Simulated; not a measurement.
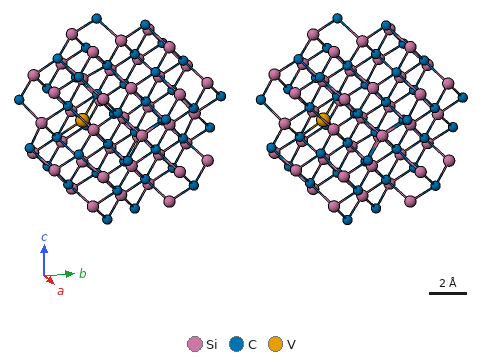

Two geometries of a defect cell of composition Si32C32V, drawn at one scale. One is the start of a relaxation, the other its converged end. A ball-and-stick model of the atoms within 5.8 Å of the atom that moves most (axes of the cell of the calculation (origin shifted)), seen slightly off an axis.

The calculation used DFT, PBEsol, PAW, plane waves. Settings: plane-wave cutoff 420 eV; k-point mesh 1 × 1 × 1; mesh shifted by (0.25, 0.25, 0.25); collinear spin; atoms relaxed in a fixed cell; force threshold 0.03 eV/Å; at most 80 steps.

**Which one is relaxed?**

The left one is the relaxed one. The atoms of the start lie slightly off their symmetric places, so part of the fall in energy undoes that. The largest move is that of a Si atom, 0.18 Å roughly along [−1 3 −1]. By element the largest moves are Si 0.18 Å, C 0.13 Å, V 0.03 Å. The cell stays as it was. Near-neighbour distances that change, for instance: Si–V 2.161 → 2.326 Å, C–Si 1.859 → 2.017 Å, C–V 1.830 → 1.983 Å, Si–V 2.190 → 2.329 Å. Bond angles that change, for instance: C–Si–C 105.5° → 116.4°, C–Si–C 108.3° → 116.4°, C–Si–C 109.4° → 116.4°. After 4 geometry steps the energy has fallen by 3.603 eV per cell of the calculation. The largest force component goes from 5.3 to 0.011 eV/Å. The run took 44 s on 7 threads of Arm Neoverse-V2, peak memory 1.9 GiB.
